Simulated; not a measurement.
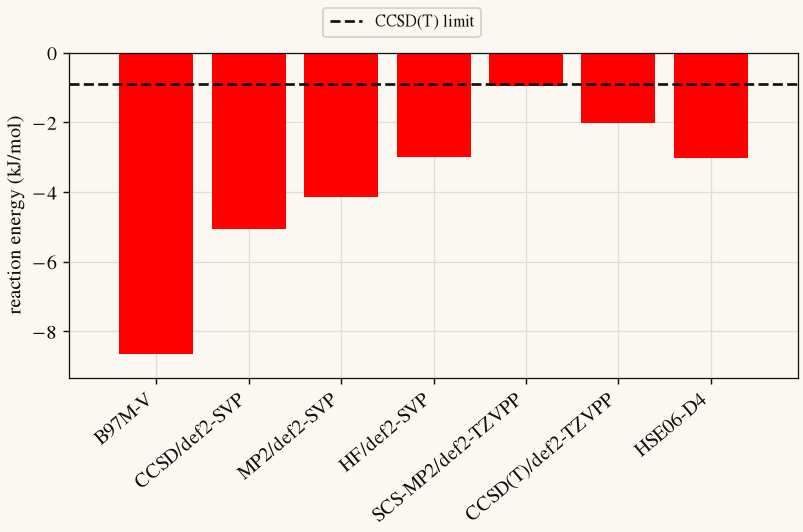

Electronic reaction energy of CH₆SSeSi (SC[SiH2][SeH]) + H₂S (S) → CH₆S₂Si (SC[SiH2]S) + H₂Se ([SeH2]) (SMILES in brackets) at several levels (functionals in def2-TZVPP unless a basis is named), isolated molecules at PBE0-D4 triple-zeta geometries, minima by their frequencies, no zero-point or thermal terms. The line is frozen-core CCSD(T) at the basis limit (MP2 extrapolated from triple and quadruple zeta, plus CCSD(T) less MP2 in a smaller set). The distance of CCSD/def2-SVP, MP2/def2-SVP, HF/def2-SVP, SCS-MP2/def2-TZVPP and CCSD(T)/def2-TZVPP to the limit includes basis error.

**What do zero-point energy and temperature add?**

Zero-point change 0.0 kJ/mol; at 298.15 K and 1 bar the CCSD(T) limit plus thermal terms gives an enthalpy of reaction of −2.0 and a free energy of −0.1 kJ/mol (harmonic PBE0-D4 modes, ideal gas).

**Give the values.**

```tsv
level	kJ/mol	less CCSD(T) limit
B97M-V	−8.6	−7.7
CCSD/def2-SVP	−5.1	−4.2
MP2/def2-SVP	−4.1	−3.3
HF/def2-SVP	−3.0	−2.1
SCS-MP2/def2-TZVPP	−1.0	−0.1
CCSD(T)/def2-TZVPP	−2.0	−1.1
HSE06-D4	−3.0	−2.1
CCSD(T) limit	−0.9	0.0
```

Known limits of this run: no scalar relativity up to krypton; outer-core shells are correlated without core-valence functions, which makes the correlated values less sure; one conformer of each flexible molecule.
